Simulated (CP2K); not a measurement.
**NEXAFS of allyl alcohol from linear-response TDDFT**

Wanted: line positions and strengths at the O K edge of allyl alcohol.

Calculated with CP2K 2026.2; linear-response TDDFT with core-valence separation, all-electron GAPW.

**1. The starting structure**

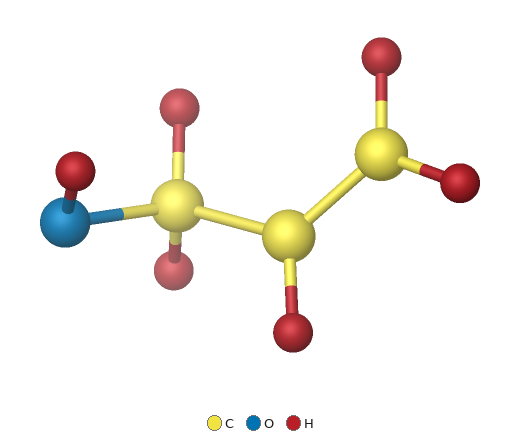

The cell as given, from a free direction (carbon yellow, oxygen blue, hydrogen red).

Bond lengths: C1–C2 1.339 Å, C2–C3 1.493 Å, C3–O4 1.418 Å, C1–H5 1.086 Å, C1–H6 1.086 Å, C2–H7 1.088 Å, C3–H8 1.094 Å, C3–H9 1.095 Å, O4–H10 0.972 Å. Angles: C1–C2–C3 124.7°, C1–C2–H7 119.2°, C3–C2–H7 116.1°, C2–C1–H5 121.9°, C2–C1–H6 120.7°, H5–C1–H6 117.5°, C2–C3–O4 108.3°, C2–C3–H8 110.3°, C2–C3–H9 112.6°, O4–C3–H8 108.5°, O4–C3–H9 108.7°, H8–C3–H9 108.4°, C3–O4–H10 106.6°.

**2. Relaxing the start structure**

The start structure is a rough guess, built from the bonding pattern.

run.inp reads:

```
&GLOBAL
  PROJECT mol
  RUN_TYPE GEO_OPT
  PRINT_LEVEL LOW
  PREFERRED_DIAG_LIBRARY SCALAPACK
&END GLOBAL
&MOTION
  &GEO_OPT
    OPTIMIZER BFGS
    MAX_ITER 60
    MAX_FORCE 6.0E-4
    MAX_DR 6.0E-3
    RMS_DR 3.0E-3
  &END GEO_OPT
&END MOTION
&FORCE_EVAL
  &DFT
    BASIS_SET_FILE_NAME BASIS_MOLOPT_UZH
    POTENTIAL_FILE_NAME POTENTIAL_UZH
    CHARGE 0
    &MGRID
      CUTOFF 320
      REL_CUTOFF 40
    &END MGRID
    &SCF
      EPS_SCF 1.0E-6
      MAX_SCF 60
    &END SCF
    &XC
      &XC_FUNCTIONAL PBE
      &END XC_FUNCTIONAL
    &END XC
  &END DFT
  &SUBSYS
    &CELL
      ABC 12 12 12
      PERIODIC XYZ
    &END CELL
    &TOPOLOGY
      &CENTER_COORDINATES
      &END CENTER_COORDINATES
    &END TOPOLOGY
    &COORD
      C     1.540100   -0.031100    0.115200
      C     0.307000   -0.553400    0.098100
      C    -0.886400    0.107000   -0.508200
      O    -1.849700    0.309400    0.512300
      H     1.758400    0.938000   -0.323100
      H     2.364300   -0.571600    0.571500
      H     0.138100   -1.530500    0.545700
      H    -1.324600   -0.534800   -1.277900
      H    -0.646400    1.074300   -0.960600
      H    -1.400800    0.792700    1.226900
    &END COORD
    &KIND C
      BASIS_SET TZV2P-MOLOPT-PBE-GTH-q4
      POTENTIAL GTH-PBE-q4
    &END KIND
    &KIND O
      BASIS_SET TZV2P-MOLOPT-PBE-GTH-q6
      POTENTIAL GTH-PBE-q6
    &END KIND
    &KIND H
      BASIS_SET TZV2P-MOLOPT-PBE-GTH-q1
      POTENTIAL GTH-PBE-q1
    &END KIND
  &END SUBSYS
&END FORCE_EVAL
```

Command:

```console
> OMP_NUM_THREADS=2 cp2k.psmp -i run.inp -o run.out
```

Numbers of over 12 decimals in the logs are rounded to 6 here.

What it wrote:

```text
 [... set-up and first SCF ...]
    16 DIIS/Diag.  0.70E-06    1.0     0.00000034       -36.6233291826 -1.38E-12
  *** SCF run converged in    16 steps ***
  Electronic density on regular grids:        -24.0000000238       -0.0000000238
  Core density on regular grids:               23.9999999985       -0.0000000015
  Total charge density on r-space grids:       -0.0000000254
  Total charge density g-space grids:          -0.0000000254
  Overlap energy of the core charge distribution:               2.46621e-06
[...]
Total charge density on r-space grids:        0.0000000345
  Total charge density g-space grids:           0.0000000345
  Overlap energy of the core charge distribution:               2.23116e-06
  Self energy of the core charge distribution:                -89.974636
  Core Hamiltonian energy:                                     27.323383
  Hartree energy:                                              36.872853
  Exchange-correlation energy:                                -10.847370
  Total energy:                                               -36.625769
 ENERGY| Total FORCE_EVAL ( QS ) energy [hartree]            -36.625769
```

The job ended after 9.9 min (2 threads of Arm Neoverse V2, shared host; peak memory 1 GiB).

The optimisation converged. Bond lengths (Å): C1–C2 1.338, C2–C3 1.498, C3–O4 1.446, C–H 1.090 to 1.105, O–H 0.973.

**3. O K edge, PBEh(45%), aug-cc-pVDZ**

One atom of each bonding pattern is excited: O4 (bonded to C and H).

run.inp reads:

```
&GLOBAL
  PROJECT mol
  RUN_TYPE ENERGY
  PRINT_LEVEL LOW
  PREFERRED_DIAG_LIBRARY SCALAPACK
&END GLOBAL
&FORCE_EVAL
  &DFT
    BASIS_SET_FILE_NAME EMSL_BASIS_SETS
    POTENTIAL_FILE_NAME POTENTIAL
    AUTO_BASIS RI_XAS MEDIUM
    CHARGE 0
    &MGRID
      CUTOFF 300
      REL_CUTOFF 50
      NGRIDS 5
    &END MGRID
    &QS
      METHOD GAPW
    &END QS
    &POISSON
      PERIODIC NONE
      PSOLVER WAVELET
    &END POISSON
    &SCF
      SCF_GUESS ATOMIC
      EPS_SCF 1.0E-07
      MAX_SCF 60
    &END SCF
    &XC
      &XC_FUNCTIONAL
        &HYB_GGA_XC_PBEH
          _BETA 0.45
        &END HYB_GGA_XC_PBEH
      &END XC_FUNCTIONAL
      &HF
        FRACTION 0.45
        &MEMORY
          MAX_MEMORY 3600
        &END MEMORY
      &END HF
    &END XC
    &XAS_TDP
      &DONOR_STATES
        DEFINE_EXCITED BY_INDEX
        ATOM_LIST 4
        STATE_TYPES 1s
        N_SEARCH 4
        LOCALIZE
      &END DONOR_STATES
      TAMM_DANCOFF T
      N_EXCITED 30
      GRID O 150 200
      &KERNEL
        RI_REGION 3
        &XC_FUNCTIONAL
          &HYB_GGA_XC_PBEH
            _BETA 0.45
          &END HYB_GGA_XC_PBEH
        &END XC_FUNCTIONAL
        &EXACT_EXCHANGE
          FRACTION 0.45
        &END EXACT_EXCHANGE
      &END KERNEL
    &END XAS_TDP
    &LOCALIZE
    &END LOCALIZE
  &END DFT
  &SUBSYS
    &CELL
      ABC 13 13 13
      PERIODIC NONE
    &END CELL
    &TOPOLOGY
      &CENTER_COORDINATES
      &END CENTER_COORDINATES
    &END TOPOLOGY
    &COORD
      C     1.543789   -0.082482    0.239265
      C     0.302740   -0.572552    0.141863
      C    -0.820619    0.125298   -0.562758
      O    -1.936528    0.378178    0.321466
      H     1.814635    0.870713   -0.220467
      H     2.332701   -0.617368    0.768285
      H     0.048254   -1.525811    0.614056
      H    -1.237042   -0.506482   -1.360943
      H    -0.462666    1.062099   -1.025605
      H    -1.585263    0.868407    1.084839
    &END COORD
    &KIND C
      BASIS_SET aug-cc-pVDZ
      POTENTIAL ALL
    &END KIND
    &KIND O
      BASIS_SET aug-cc-pVDZ
      POTENTIAL ALL
    &END KIND
    &KIND H
      BASIS_SET aug-cc-pVDZ
      POTENTIAL ALL
    &END KIND
  &END SUBSYS
&END FORCE_EVAL
```

What it wrote:

```text
[banner, memory and clock lines left out]
 [... set-up lines ...]
 [... banner ...]
 TOTAL NUMBERS AND MAXIMUM NUMBERS
  Total number of            - Atomic kinds:                                   3
                             - Atoms:                                         10
                             - Shell sets:                                    62
                             - Shells:                                        66
                             - Primitive Cartesian functions:                110
                             - Cartesian basis functions:                    154
                             - Spherical basis functions:                    146
  Maximum angular momentum of the orbital basis functions:                     2
 SCF PARAMETERS         Density guess:                                    ATOMIC
                        max_scf:                                              60
                        max_scf_history:                                       0
                        max_diis:                                              4
                        eps_scf:                                        1.00E-07
                        eps_scf_history:                                0.00E+00
                        eps_diis:                                       1.00E-01
                        eps_eigval:                                     1.00E-05
                        level_shift [a.u.]:                             0.000000
                        Mixing method:                           DIRECT_P_MIXING
                        No outer SCF
 Extrapolation method: initial_guess
 Number of electrons:                                                         32
 Number of occupied orbitals:                                                 16
 Number of molecular orbitals:                                                16
 Number of orbital functions:                                                146
 Number of independent orbital functions:                                    146
 SCF WAVEFUNCTION OPTIMIZATION
  Step     Update method      Time    Convergence         Total energy    Change
     1 P_Mix/Diag. 0.40E+00    6.9     0.67648718      -193.7356310281 -1.94E+02
     2 P_Mix/Diag. 0.40E+00    2.2     0.26349991      -193.2701653483  4.65E-01
     3 P_Mix/Diag. 0.40E+00    2.2     0.13610887      -193.0801929133  1.90E-01
     4 P_Mix/Diag. 0.40E+00    2.2     0.08587859      -193.0011840452  7.90E-02
     5 DIIS/Diag.  0.59E-02    2.2     0.08476253      -192.9668306571  3.44E-02
     6 DIIS/Diag.  0.25E-02    2.2     0.00061063      -192.9346175362  3.22E-02
     7 DIIS/Diag.  0.24E-02    2.2     0.00171685      -192.9346190607 -1.52E-06
     8 DIIS/Diag.  0.14E-02    2.2     0.00643710      -192.9346213855 -2.32E-06
     9 DIIS/Diag.  0.19E-03    2.2     0.00064962      -192.9346285348 -7.15E-06
    10 DIIS/Diag.  0.80E-04    2.2     0.00003073      -192.9346286075 -7.26E-08
    11 DIIS/Diag.  0.25E-04    2.1     0.00000791      -192.9346286104 -2.97E-09
    12 DIIS/Diag.  0.66E-05    2.2     0.00000205      -192.9346286107 -2.37E-10
    13 DIIS/Diag.  0.12E-05    2.2     0.00000072      -192.9346286107 -2.44E-11
    14 DIIS/Diag.  0.49E-06    2.2     0.00000021      -192.9346286107 -2.22E-12
    15 DIIS/Diag.  0.29E-06    2.2     0.00000024      -192.9346286107 -4.83E-13
    16 DIIS/Diag.  0.18E-06    2.2     0.00000011      -192.9346286107 -5.68E-14
    17 DIIS/Diag.  0.76E-07    2.2     0.00000001      -192.9346286107  1.14E-13
  *** SCF run converged in    17 steps ***
  Electronic density on regular grids:        -24.5229639359        7.4770360641
  Core density on regular grids:               32.0000000000       -0.0000000000
  Hard and soft densities (Lebedev):         -158.4416404660     -150.9646040197
  Total Rho_soft + Rho1_hard - Rho1_soft      -32.0000003822
  Total charge density (r-space):              -0.0000003822
  Total Rho_soft + Rho0_soft (g-space):        -0.0000004412
  Overlap energy of the core charge distribution:               8.17432e-06
  Self energy of the core charge distribution:               -168.711204
  Core Hamiltonian energy:                                    -25.596929
  Hartree energy:                                              60.179441
  Exchange-correlation energy:                                 -6.594218
  Hartree-Fock Exchange energy:                               -11.634733
  GAPW| Exc from hard and soft atomic rho1:                    -8.618324
  GAPW| local Eh = 1 center integrals:                        -31.958671
  Total energy:                                              -192.934629
  !===========================================================================!
  !                              XAS TDP                                      !
  !    Starting TDDFPT driven X-rays absorption spectroscopy calculations     !
  !===========================================================================!
  # Create and initialize the XAS_TDP environment
 LOCALIZE| The spread relative to a set of orbitals is computed
 LOCALIZE| Orbitals to be localized: Those with index between          1 and        4
 LOCALIZE| Spread defined by the Berry phase operator
 LOCALIZE| Optimal unitary transformation generated by Jacobi algorithm
  XAS_TDP| Reference calculation: Restricted Closed-Shell Kohn-Sham
  XAS_TDP| Tamm-Dancoff Approximation (TDA): On
  XAS_TDP| Transition Dipole Representation: VELOCITY
  XAS_TDP| EPS_PGF_XAS: 1.0E-05 (= EPS_PGF_ORB)
  XAS_TDP| EPS_FILTER: 1.0E-10
  XAS_TDP| Radial Grid(s) Info: Kind,  na,  nr
                                   O, 150, 200
  XAS_TDP| RI Region's Radius:  3.00 Ang
  XAS_TDP| XC Kernel Functional(s) used for the kernel:
 [... set-up lines ...]
  XAS_TDP| Exact Exchange Kernel: Yes
  EXACT_EXCHANGE| Scale: 0.450
  EXACT_EXCHANGE| Potential : Coulomb
  EXACT_EXCHANGE| EPS_SCREENING: 1.0E-08
  XAS_TDP| Overlap matrix occupation:  1.00
  # Localizing core orbitals for better identification
    Spread Functional     sum_in -w_i ln(|z_in|^2)    sum_in w_i(1-|z_in|^2)
                          sum_in w_i(1-|z_in|^2)/n
    Initial Spread (Berry) :                 0.4804860193        0.4796430975
                                             0.1199107744
    Localization by iterative Jacobi rotation
    Localization  for spin   1 converged in      2 iterations
    Spread Functional     sum_in -w_i ln(|z_in|^2)    sum_in w_i(1-|z_in|^2)
                          sum_in w_i(1-|z_in|^2)/n
    Total Spread (Berry) :                   0.3487228377        0.3483751123
                                             0.0870937781
  # Diagonalize localized MOs wrt the KS matrix in the subspace of each excited
    atom for better donor state identification.
  # Assign the relevant subset of the    4  lowest energy MOs to excited atoms
                    Associated    Associated        Distance to   MO spread (Ang^2)
  Spin  MO index    atom index     atom kind    MO center (Ang)   -w_i ln(|z_ij|^2)
     1         1             4             O          1.168E-04           1.498E-02
  # Integrating the xc kernel on the atomic grids ...
      Excited atom, natoms in RI_REGION:
                 4                    7
  # Computing the RI 3-center Coulomb integrals ...
  # Computing the RI 3-center Exchange integrals for batch    1(/   1) of 1 atoms of kind: O
  # Start of calculations for donor state of type 1s for atom   4 of kind O
    The following localized MO(s) have been associated with the donor state(s)
    based on the overlap with the components of a minimal STO basis:
                                             Spin   MO index     overlap(sum)
                                                1          1          0.99739
    The next best overlap for spin 1 is 0.00000 for MO with index    1
    Mulliken population analysis retricted to the associated MO(s) yields:
                                                  Spin  MO index     charge
                                                     1         1      0.998
    Calculations done:
    First singlet XAS excitation energy (eV):                530.088811
  !===========================================================================!
  !     End of TDDFPT driven X-rays absorption spectroscopy calculations      !
  !===========================================================================!
 ENERGY| Total FORCE_EVAL ( QS ) energy [hartree]           -192.934629
```

Run time: 47 s. Hardware: 2 threads; peak memory 1.5 GiB.

146 basis functions. The leading line of an atom is its first one with 35 % of the strongest within 2.5 eV of its lowest line over the strength cut. The first lines with a strength over 0.0015, states within 0.01 eV together:

| atom | energy (eV) | states | strength, one atom |
| --- | --- | --- | --- |
| O4 (bonded to C and H) | 530.09 | 1 | 0.0139 |
|  | 530.88 | 1 | 0.0247 |
|  | 532.02 | 1 | 0.0022 |
|  | 532.21 | 1 | 0.0021 |
|  | 532.45 | 1 | 0.0021 |
|  | 532.86 | 1 | 0.0134 |
|  | 533.10 | 1 | 0.0062 |

On this uncorrected scale the thresholds (GW2X ionisation energy less its shift, from the run below) lie at O4 533.1 eV; lines above them are discretised continuum.

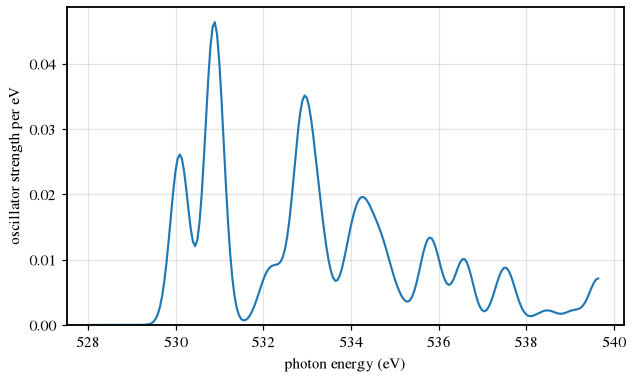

The O K spectrum of all atoms, Gaussian full width 0.5 eV.

**4. GW2X correction, O K edge**

Changed: GW2X switched on. The orbitals of the earlier run with this functional and basis are copied in, so most of the SCF is skipped.

Changes to run.inp since step 3:

```diff
@@ -25,3 +25,3 @@
     &SCF
-      SCF_GUESS ATOMIC
+      SCF_GUESS RESTART
       EPS_SCF 1.0E-07
@@ -64,2 +64,4 @@
       &END KERNEL
+      &GW2X
+      &END GW2X
     &END XAS_TDP
```

What it wrote:

```text
 [... SCF ...]
 Total energy:                                              -192.934629
 [...]
  # Start of calculations for donor state of type 1s for atom   4 of kind O
    The following localized MO(s) have been associated with the donor state(s)
    based on the overlap with the components of a minimal STO basis:
                                             Spin   MO index     overlap(sum)
                                                1          1          0.99739
    The next best overlap for spin 1 is 0.00000 for MO with index    1
    Mulliken population analysis retricted to the associated MO(s) yields:
                                                  Spin  MO index     charge
                                                     1         1      0.998
    - GW2X correction for donor MO with spin  1 and MO index    1:
                             iteration                convergence (eV)
                                     1                       16.943129
                                     2                        4.132151
                                     3                        0.090133
                                     4                        0.000036
      Final GW2X shift for this donor MO (eV):   5.343836
    Calculations done:
    First singlet XAS excitation energy (eV):                535.432648
    Ionization potentials for XPS (GW2X):                    538.471939
  !===========================================================================!
  !     End of TDDFPT driven X-rays absorption spectroscopy calculations      !
  !===========================================================================!
 ENERGY| Total FORCE_EVAL ( QS ) energy [hartree]           -191.942316
```

Run time: 13 s. Hardware: 2 threads; peak memory 1.4 GiB; 21 s of CPU time.

The closing ENERGY line (-191.942 Ha) differs from the SCF total energy (-192.935 Ha); it is printed after the GW2X step and isn't used here.

Against PBEh(45%) in aug-cc-pVDZ, the leading line moves by +5.34 eV, to 535.43 eV.

| atom | GW2X shift (eV) | core ionisation energy (eV) | leading line (eV) | term value (eV) |
| --- | --- | --- | --- | --- |
| O4 | 5.34 | 538.47 | 535.43 | 3.04 |

**5. Another functional, O K edge**

Changed: functional from PBEh(45%) to PBE0.

Changes to run.inp since step 3:

```diff
@@ -32,3 +32,2 @@
         &HYB_GGA_XC_PBEH
-          _BETA 0.45
         &END HYB_GGA_XC_PBEH
@@ -36,3 +35,3 @@
       &HF
-        FRACTION 0.45
+        FRACTION 0.25
         &MEMORY
@@ -57,3 +56,2 @@
           &HYB_GGA_XC_PBEH
-            _BETA 0.45
           &END HYB_GGA_XC_PBEH
@@ -61,3 +59,3 @@
         &EXACT_EXCHANGE
-          FRACTION 0.45
+          FRACTION 0.25
         &END EXACT_EXCHANGE
```

What it wrote:

```text
 [... SCF ...]
 Total energy:                                              -192.917490
 [...]
  # Start of calculations for donor state of type 1s for atom   4 of kind O
    The following localized MO(s) have been associated with the donor state(s)
    based on the overlap with the components of a minimal STO basis:
                                             Spin   MO index     overlap(sum)
                                                1          1          0.99696
    The next best overlap for spin 1 is 0.00000 for MO with index    1
    Mulliken population analysis retricted to the associated MO(s) yields:
                                                  Spin  MO index     charge
                                                     1         1      0.997
    Calculations done:
    First singlet XAS excitation energy (eV):                521.364629
  !===========================================================================!
  !     End of TDDFPT driven X-rays absorption spectroscopy calculations      !
  !===========================================================================!
 ENERGY| Total FORCE_EVAL ( QS ) energy [hartree]           -192.917490
```

The job ended after 42 s (2 threads; peak memory 1.5 GiB).

Against PBEh(45%) in aug-cc-pVDZ, the leading line moves by -8.72 eV, to 521.37 eV; the strength of O4's goes from 0.0139 to 0.0068. The next line of O4 over the strength cut lies 0.61 eV higher, against 0.79.

[end of part 1 of 2]

[Banner, clock and machine lines of the logs are left out without a mark of their own.]

[Logs are printed without paths, hosts, clocks, repeated set-up lines and the standing remarks that a program may print on its own settings, such as how far it seeks lower states.]

[Hosts, paths, dates, database ids (printed as entryN), source tags and the programs' standing remarks are cut or masked in the printed files.]
